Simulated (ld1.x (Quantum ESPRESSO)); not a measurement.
**Pseudopotential generation for La: PAW, PBE**

Aim: build the potential from the settings below, then test how well it stands in for the atom: other configurations, scattering, ghost states and the plane-wave cutoff that it needs.

Program: ld1.x (Quantum ESPRESSO) 7.5. Reference atom: PBE, scalar-relativistic, spherical and spin-unpolarised. All values are calculated.

### Step 1. The design

Typed settings, in words:

| Quantity | Value |
| --- | --- |
| element | lanthanum (La, Z = 57) |
| type | PAW |
| frozen core | [Kr] |
| valence charge | 21 |
| reference configuration | 4d10 4f0 5s2 5p6 5d1 6s2 6p0 |
| partial waves | 5s (bound): rcut 2.00, rcutus 2.15 bohr; 6s (bound): rcut 2.00, rcutus 2.15 bohr; 5p (bound): rcut 2.45, rcutus 3.40 bohr; 6p (bound, empty): rcut 2.45, rcutus 3.40 bohr; 4d (bound): rcut 1.10, rcutus 1.50 bohr; 5d (bound): rcut 1.10, rcutus 1.50 bohr; 4f (bound, empty): rcut 1.55, rcutus 1.70 bohr; 4f channel at 0.65 Ry: rcut 1.55, rcutus 1.70 bohr |
| local potential | all-electron potential smoothed inside 1.65 bohr (lloc = -2) |
| core correction | Bessel-smoothed model core inside 0.95 bohr |
| augmentation charge | BESSEL, radius 0.90 bohr |

### Step 2. The generation run

The input, La.in:

```
 &input
   title='La', zed=57., rel=1, dft='PBE', iswitch=3,
   config='[Xe] 4f0 5d1 6s2 6p0',
   nld=4, rlderiv=3.70, eminld=-10.0, emaxld=5.0, deld=0.04
 /
 &inputp
   pseudotype=3, lpaw=.true., tm=.true., lloc=-2, rcloc=1.65,
   nlcc=.true., new_core_ps=.true., rcore=0.95,
   which_augfun='BESSEL', rmatch_augfun=0.90,
   file_pseudopw='La.UPF', file_wfcaegen='ae.wfc', file_wfcncgen='nc.wfc', file_beta='beta', file_chi='chi', file_wfcusgen='us.wfc'
 /
8
5S  1  0   2.00   0.00  2.00  2.15  0.0
6S  2  0   2.00   0.00  2.00  2.15  0.0
5P  2  1   6.00   0.00  2.45  3.40  0.0
6P  3  1   0.00   0.00  2.45  3.40  0.0
4D  3  2  10.00   0.00  1.10  1.50  0.0
5D  4  2   1.00   0.00  1.10  1.50  0.0
4F  4  3   0.00   0.00  1.55  1.70  0.0
4F  4  3   0.00   0.65  1.55  1.70  0.0
 &test
   configts(1)='4d10 4f0 5s2 5p6 5d1 6s2 6p0'
 /
```

Command:

```
$ ld1.x < La.in > La.out
```

Output in La.out (without the banner and most projector matrices):

```text
     Program LD1 v.7.5
     --------------------------- All-electron run ----------------------------

     La
     scalar relativistic calculation

     atomic number is 57.00
     dft =PBE   lsd =0 sic =0 latt =0  beta=0.20 tr2=1.0E-14
     Exchange-correlation= PBE
                           (   1   4   3   4   0   0   0)
     mesh =1253 r(mesh) = 100.17801 a.u. xmin = -7.00 dx = 0.01250
     1 Ry =  13.60569312 eV, c = 137.03599908

     n l     nl                  e(Ry)          e(Ha)          e(eV)
     1 0     1S 1( 2.00)     -2848.2624     -1424.1312    -38752.5841
     2 0     2S 1( 2.00)      -453.4136      -226.7068     -6169.0067
     2 1     2P 1( 6.00)      -406.3601      -203.1801     -5528.8112
     3 0     3S 1( 2.00)       -96.9800       -48.4900     -1319.4804
     3 1     3P 1( 6.00)       -81.9569       -40.9784     -1115.0800
     4 0     4S 1( 2.00)       -19.5843        -9.7922      -266.4581
     4 1     4P 1( 6.00)       -14.6996        -7.3498      -199.9978
     3 2     3D 1(10.00)       -60.3798       -30.1899      -821.5086
     5 0     5S 1( 2.00)        -2.8608        -1.4304       -38.9238
     5 1     5P 1( 6.00)        -1.6464        -0.8232       -22.4001
     4 2     4D 1(10.00)        -7.6327        -3.8164      -103.8486
     4 3     4F 1( 0.00)        -0.3194        -0.1597        -4.3451
     5 2     5D 1( 1.00)        -0.2271        -0.1136        -3.0902
     6 0     6S 1( 2.00)        -0.2704        -0.1352        -3.6794
     6 1     6P 1( 0.00)        -0.0994        -0.0497        -1.3518

     final scf error:  7.1E-15 reached in  24 iterations

     Etot =  -16986.577802 Ry,   -8493.288901 Ha, -231114.164786 eV

     Ekin =   17968.644727 Ry,    8984.322364 Ha,  244475.865997 eV
     Encl =  -41108.807198 Ry,  -20554.403599 Ha, -559313.815392 eV
     Eh   =    6559.768131 Ry,    3279.884065 Ha,   89250.192146 eV
     Exc  =    -406.183462 Ry,    -203.091731 Ha,   -5526.407536 eV

     normalization and overlap integrals

     s(1S/1S) =  1.000000  <r> =   0.0251  <r2> =    0.0009  r(max) =   0.0161
     s(2S/2S) =  1.000000  <r> =   0.1074  <r2> =    0.0136  r(max) =   0.0914
     s(2P/2P) =  1.000000  <r> =   0.0942  <r2> =    0.0108  r(max) =   0.0729
     s(3S/3S) =  1.000000  <r> =   0.2852  <r2> =    0.0929  r(max) =   0.2610
     s(3P/3P) =  1.000000  <r> =   0.2832  <r2> =    0.0930  r(max) =   0.2546
     s(4S/4S) =  1.000000  <r> =   0.6542  <r2> =    0.4827  r(max) =   0.6108
     s(4P/4P) =  1.000000  <r> =   0.6931  <r2> =    0.5459  r(max) =   0.6341
     s(3D/3D) =  1.000000  <r> =   0.2600  <r2> =    0.0797  r(max) =   0.2111
     s(5S/5S) =  1.000000  <r> =   1.5570  <r2> =    2.7222  r(max) =   1.4112
     s(5P/5P) =  1.000000  <r> =   1.8039  <r2> =    3.6867  r(max) =   1.5792
     s(4D/4D) =  1.000000  <r> =   0.7675  <r2> =    0.6831  r(max) =   0.6750
     s(4F/4F) =  1.000000  <r> =   1.1808  <r2> =    1.8762  r(max) =   0.7460
     s(5D/5D) =  1.000000  <r> =   3.0007  <r2> =   10.8668  r(max) =   2.2132
     s(6S/6S) =  1.000000  <r> =   4.4227  <r2> =   22.1303  r(max) =   3.8361
     s(6P/6P) =  1.000000  <r> =   5.9851  <r2> =   41.0268  r(max) =   4.9256

     ------------------------ End of All-electron run ------------------------

     --------------------- Generating PAW atomic setup --------------------

      Generating local potential from pseudized AE potential:
      Matching radius rcloc =   1.6500
      Enforcing V''(0)=0 (lloc=-2)

      Local pseudo, rcloc= 1.660 Estimated cut-off energy=    11.21 Ry

      Computing core charge for nlcc:

       r > 0.96 : true rho core
      Core charge pseudized with two Bessel functions
      Integrated core pseudo-charge :  12.76
      Wfc-us  5S rcutus= 2.132  Estimated cut-off energy=    11.65 Ry
      Wfc-us  6S rcutus= 2.132  Estimated cut-off energy=    21.79 Ry
      Wfc-us  5P rcutus= 3.428  Estimated cut-off energy=     7.54 Ry
      Wfc-us  6P rcutus= 3.428  Estimated cut-off energy=    14.12 Ry
      Wfc-us  4D rcutus= 1.502  Estimated cut-off energy=    55.48 Ry
      Wfc-us  5D rcutus= 1.502  Estimated cut-off energy=    45.63 Ry
      Wfc-us  4F rcutus= 1.702  Estimated cut-off energy=    54.65 Ry
      Wfc-us  4F rcutus= 1.702  Estimated cut-off energy=    79.13 Ry

     Required augmentation: BESSEL   radius:    0.900000
     Suggested rho cutoff for augmentation: 186.22 Ry

     Estimated PAW energy = -735.030359 Ryd

     The PAW screened D coefficients
     7.96772     2.53911     0.00000     0.00000     0.00000     0.00000
     0.00000     0.00000
     2.53911     0.82892     0.00000     0.00000     0.00000     0.00000
     0.00000     0.00000
     0.00000     0.00000    -0.45702     1.13049     0.00000     0.00000
     0.00000     0.00000
     0.00000     0.00000     1.13049     1.27073     0.00000     0.00000
     0.00000     0.00000
     0.00000     0.00000     0.00000     0.00000    -8.67455    -0.61852
     0.00000     0.00000
     0.00000     0.00000     0.00000     0.00000    -0.61852     0.12888
     0.00000     0.00000
     0.00000     0.00000     0.00000     0.00000     0.00000     0.00000
    -1.78383    -1.01963
     0.00000     0.00000     0.00000     0.00000     0.00000     0.00000
    -1.01963    -0.67075

     The PAW descreened D coefficients (US)
    -8.23962    -2.51809     0.00000     0.00000     0.00000     0.00000
     0.00000     0.00000
    -2.51809    -0.80819     0.00000     0.00000     0.00000     0.00000
     0.00000     0.00000
     0.00000     0.00000    13.65619    -6.42860     0.00000     0.00000
     0.00000     0.00000
     0.00000     0.00000    -6.42860   -10.07376     0.00000     0.00000
     0.00000     0.00000
     0.00000     0.00000     0.00000     0.00000     5.35095     2.48914
     0.00000     0.00000
     0.00000     0.00000     0.00000     0.00000     2.48914     0.63553
     0.00000     0.00000
     0.00000     0.00000     0.00000     0.00000     0.00000     0.00000
     9.02010     5.19987
     0.00000     0.00000     0.00000     0.00000     0.00000     0.00000
     5.19987     2.98721

     ------------------- End of pseudopotential generation -------------------

     [... the all-electron block is printed once more ...]


     Computing logarithmic derivative in   3.71812
     Computing logarithmic derivative in   3.71812
     Computing the partial wave expansion
     R is outside the sphere for l=    0 j= 0.00
     R is outside the sphere for l=    0 j= 0.00
     R is outside the sphere for l=    1 j= 0.00
     R is outside the sphere for l=    1 j= 0.00
     R is outside the sphere for l=    2 j= 0.00
     R is outside the sphere for l=    2 j= 0.00
     R is outside the sphere for l=    3 j= 0.00
     R is outside the sphere for l=    3 j= 0.00

     ---------------------- Testing the pseudopotential ----------------------

     La
     scalar relativistic calculation

     atomic number is 57.00   valence charge is 21.00
     dft = SLA  PW   PBX  PBC   lsd =0 sic =0 latt =0  beta=0.20 tr2=1.0E-14
     mesh =1253 r(mesh) = 100.17801 xmin = -7.00 dx = 0.01250

     n l     nl             e AE (Ry)        e PS (Ry)    De AE-PS (Ry)
     3 2     4D   1(10.00)       -7.63273       -7.63266       -0.00007
     4 3     4F   1( 0.00)       -0.31936       -0.31931       -0.00005
     1 0     5S   1( 2.00)       -2.86085       -2.86083       -0.00002
     2 1     5P   1( 6.00)       -1.64638       -1.64635       -0.00002
     4 2     5D   1( 1.00)       -0.22713       -0.22710       -0.00002
     2 0     6S   1( 2.00)       -0.27043       -0.27042       -0.00001
     3 1     6P   1( 0.00)       -0.09935       -0.09935        0.00000

     eps = 9.5E-16  iter = 14

     Etot =  -16986.577802 Ry,   -8493.288901 Ha, -231114.164786 eV
     Etotps =  -735.030275 Ry,    -367.515138 Ha,  -10000.596364 eV

     Ekin =     585.458983 Ry,     292.729491 Ha,    7965.575256 eV
     Encl =   -1202.925214 Ry,    -601.462607 Ha,  -16366.631318 eV
     Ehrt =     288.619563 Ry,     144.309781 Ha,    3926.869200 eV
     Ecxc =    -406.183606 Ry,    -203.091803 Ha,   -5526.409502 eV
     (Ecc =     -34.390144 Ry,     -17.195072 Ha,    -467.901749 eV)

     ---------------------- End of pseudopotential test ----------------------
```

Run time: 4.5 s. Hardware: 1 thread, shared host. This counts the later configuration tests of the new file too.

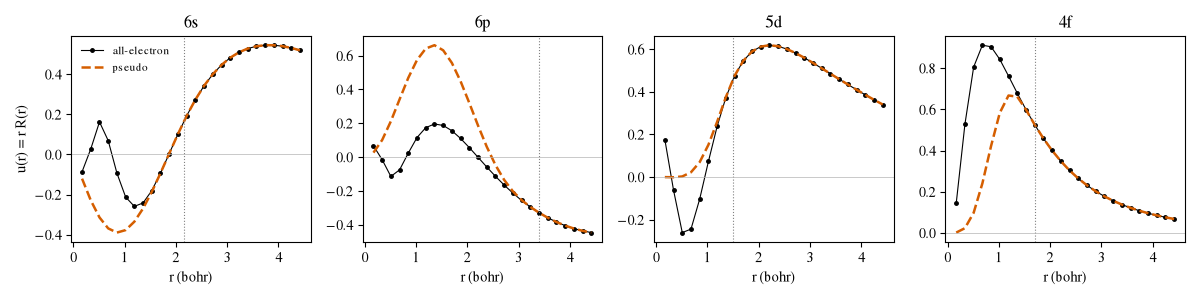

All-electron and pseudo partial waves (6s, 6p, 5d, 4f), with the matching radii dotted. The curves join 26 sampled radii, too few to resolve the innermost nodes.

### Step 3. Transferability test

The input, La.test.in:

```
 &input
   title='La', zed=57., rel=1, dft='PBE', iswitch=2,
   config='[Xe] 4f0 5d1 6s2 6p0'
 /
 &test
   file_pseudo='La.UPF', nconf=8,
   configts(1)='4d10 4f0 5s2 5p6 5d1 6s2 6p0',
   configts(2)='4d10 4f0 5s2 5p6 5d1 6s1 6p0',
   configts(3)='4d10 4f0 5s2 5p6 5d1 6s0 6p0',
   configts(4)='4d10 4f0 5s2 5p6 5d0 6s0 6p0',
   configts(5)='4d10 4f1 5s2 5p6 5d0 6s2 6p0',
   configts(6)='4d10 4f0 5s2 5p6 5d2 6s1 6p0',
   configts(7)='4d10 4f0 5s2 5p6 5d1 6s0 6p1',
   configts(8)='4d10 4f0 5s2 5p5 5d1 6s2 6p0'
 /
```

Command:

```
$ ld1.x < La.test.in > La.test.out
```

La.test.out, the pseudopotential blocks, each with the warnings that came before it:

```text
     ---------------------- Testing the pseudopotential ----------------------

     La
     scalar relativistic calculation

     atomic number is 57.00   valence charge is 21.00
     dft =SLA  PW   PBX  PBC   lsd =0 sic =0 latt =0  beta=0.20 tr2=1.0E-14
     mesh =1253 r(mesh) = 100.17801 xmin = -7.00 dx = 0.01250

     n l     nl             e AE (Ry)        e PS (Ry)    De AE-PS (Ry)
     3 2     4D   1(10.00)       -7.63273       -7.63266       -0.00007
     4 3     4F   1( 0.00)       -0.31936       -0.31931       -0.00005
     1 0     5S   1( 2.00)       -2.86085       -2.86083       -0.00002
     2 1     5P   1( 6.00)       -1.64638       -1.64635       -0.00002
     4 2     5D   1( 1.00)       -0.22713       -0.22710       -0.00002
     2 0     6S   1( 2.00)       -0.27043       -0.27042       -0.00001
     3 1     6P   1( 0.00)       -0.09935       -0.09935        0.00000

     eps = 7.4E-16  iter = 14

     Etot =  -16986.577802 Ry,   -8493.288901 Ha, -231114.164785 eV
     Etotps =  -735.030275 Ry,    -367.515138 Ha,  -10000.596364 eV

     Ekin =     585.458983 Ry,     292.729491 Ha,    7965.575257 eV
     Encl =   -1202.925215 Ry,    -601.462607 Ha,  -16366.631319 eV
     Ehrt =     288.619563 Ry,     144.309781 Ha,    3926.869200 eV
     Ecxc =    -406.183606 Ry,    -203.091803 Ha,   -5526.409502 eV
     (Ecc =     -34.390144 Ry,     -17.195072 Ha,    -467.901749 eV)

     ---------------------- End of pseudopotential test ----------------------

     ---------------------- Testing the pseudopotential ----------------------

     La
     [...]
     n l     nl             e AE (Ry)        e PS (Ry)    De AE-PS (Ry)
     3 2     4D   1(10.00)       -8.06279       -8.05702       -0.00576  !
     4 3     4F   1( 0.00)       -0.74720       -0.74292       -0.00428
     1 0     5S   1( 2.00)       -3.28849       -3.28735       -0.00115
     2 1     5P   1( 6.00)       -2.07272       -2.07031       -0.00241
     4 2     5D   1( 1.00)       -0.62537       -0.62453       -0.00085
     2 0     6S   1( 1.00)       -0.61322       -0.61306       -0.00016
     3 1     6P   1( 0.00)       -0.39689       -0.39830        0.00142

     eps = 8.5E-15  iter = 16

     Etot =  -16986.139335 Ry,   -8493.069668 Ha, -231108.199143 eV
     Etotps =  -734.591784 Ry,    -367.295892 Ha,   -9994.630384 eV
     dEtot_ae =       0.438467 Ry
     dEtot_ps =       0.438491 Ry,   Delta E=      -0.000025 Ry

     [...]
     ---------------------- End of pseudopotential test ----------------------

     ---------------------- Testing the pseudopotential ----------------------

     La
     [...]
     n l     nl             e AE (Ry)        e PS (Ry)    De AE-PS (Ry)
     3 2     4D   1(10.00)       -8.56757       -8.56858        0.00101
     4 3     4F   1( 0.00)       -1.24715       -1.24809        0.00094
     1 0     5S   1( 2.00)       -3.78679       -3.78655       -0.00024
     2 1     5P   1( 6.00)       -2.56638       -2.56727        0.00088
     4 2     5D   1( 1.00)       -1.08028       -1.08039        0.00011
     2 0     6S   1( 0.00)       -0.99383       -0.99374       -0.00010
     3 1     6P   1( 0.00)       -0.73101       -0.73294        0.00192

     eps = 3.7E-15  iter = 34

     Etot =  -16985.339045 Ry,   -8492.669523 Ha, -231097.310637 eV
     Etotps =  -733.791628 Ry,    -366.895814 Ha,   -9983.743712 eV
     dEtot_ae =       1.238757 Ry
     dEtot_ps =       1.238647 Ry,   Delta E=       0.000110 Ry

     [...]
     ---------------------- End of pseudopotential test ----------------------

     BEWARE! Errors in PS-KS equations
     Warning: n=1, l=0 expected 0 nodes, found 1
     Warning: n=2, l=0 expected 1 nodes, found 4
     Warning: n=2, l=1 expected 0 nodes, found 1
     ---------------------- Testing the pseudopotential ----------------------

     La
     [...]
     n l     nl             e AE (Ry)        e PS (Ry)    De AE-PS (Ry)
     3 2     4D   1(10.00)       -9.34484       -7.89942       -1.44542  !
     4 3     4F   1( 0.00)       -2.00708       -2.00708        0.00000
     1 0     5S   1( 2.00)       -4.53228       -5.64963        1.11735  !
     2 1     5P   1( 6.00)       -3.28855       -3.33153        0.04298  !
     4 2     5D   1( 0.00)       -1.71652       -1.71652        0.00000
     2 0     6S   1( 0.00)       -1.49344       -1.49344        0.00000
     3 1     6P   1( 0.00)       -1.16590       -1.16590        0.00000

     eps = 8.9E-15  iter = 28

     Etot =  -16983.946252 Ry,   -8491.973126 Ha, -231078.360722 eV
     Etotps =  -469.564507 Ry,    -234.782254 Ha,   -6388.750584 eV
     dEtot_ae =       2.631550 Ry
     dEtot_ps =     265.465768 Ry,   Delta E=    -262.834218 Ry

     [...]
     ---------------------- End of pseudopotential test ----------------------
```

5 tests gave no usable energy difference (4d10 4f0 5s2 5p6 5d0 6s0 6p0; 4d10 4f1 5s2 5p6 5d0 6s2 6p0; 4d10 4f0 5s2 5p6 5d2 6s1 6p0; 4d10 4f0 5s2 5p6 5d1 6s0 6p1; others); the test run stopped with "negative rho".

Energies count from the reference configuration 4d10 4f0 5s2 5p6 5d1 6s2 6p0; the error is all-electron less pseudo.

| valence configuration | charge | ΔE all-electron (eV) | error AE − PS (meV) |
| --- | --- | --- | --- |
| 4d10 4f0 5s2 5p6 5d1 6s1 6p0 | +1 | 5.966 | -0.3 |
| 4d10 4f0 5s2 5p6 5d1 6s0 6p0 | +2 | 16.854 | +1.5 |

### Step 4. Does it scatter like the atom?

Taken from the files of the generation run. The phase is arctan(r·u′/u) with u = r·R, unwrapped, with energies in Ry. A pole is an energy at which the radial function vanishes at the test radius. The pseudo phase is shifted by a multiple of π to meet the all-electron one at the reference energy. Levels narrower than the energy grid can be missing from the poles. Left out: p, where the overlap operator is not positive , so their phases aren't trusted. The last column is the largest difference on the grid between −1 and +1 Ry.

```tsv
channel	radius (bohr)	reference (Ry)	poles AE	poles PS	window around the reference with phases within 0.05 rad (Ry)	largest difference near zero (rad)
s	3.72	-0.27	-2.86, 1.12	-2.86, 1.11, 4.26	below 2.6	0.001
d	3.72	-0.23	0.12, 3.50	0.12, 3.54	the whole range	0.001
f	3.72	-0.32	-0.29, 2.08	-0.29, 2.08	below 3.6	0.000
```

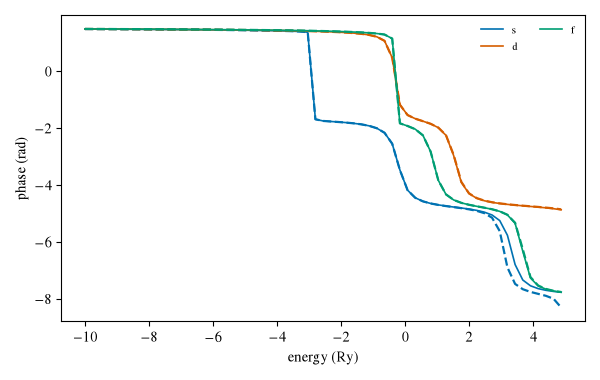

Phases by channel: all-electron solid, pseudo dashed.

### Step 5. Cutoff and ghost test in a Bessel basis

This step uses the generator's waves and projectors in a separate script. Basis: spherical Bessel functions vanishing at 20 bohr, q² up to the cutoff; potential fixed at the reference.

No cutoffs are read. The overlap operator is not positive in p (lowest eigenvalue -0.281), so the test is not defined there. The ghost test is not conclusive.

### Step 6. Summary of results

| quantity | value |
| --- | --- |
| cutoffs | not determined |
| bound ghosts | not determined |
| largest test error (AE − PS) | +1.5 meV, for 4d10 4f0 5s2 5p6 5d1 6s0 6p0 (5 tests unsolved) |
| largest phase difference near zero energy, channels read | 0.001 rad |
| lowest eigenvalue of the overlap (Bessel basis) | -0.281 (p) |

**Reading.** The overlap operator is not positive definite in p, so a plane-wave run would break down once the basis is large enough. The worst unpolarised test, 4d10 4f0 5s2 5p6 5d1 6s0 6p0, is off by 1.5 meV on 16.9 eV; by total energies transferability rates as very good where solved. The test run broke off, so later configurations gave nothing; the verdict rests on few tests. No cutoffs are read. Ghosts could not be judged. Near zero energy the phases of the channels with partial waves that could be evaluated agree within 0.001 rad. All of this concerns the isolated atom, not yet a solid.
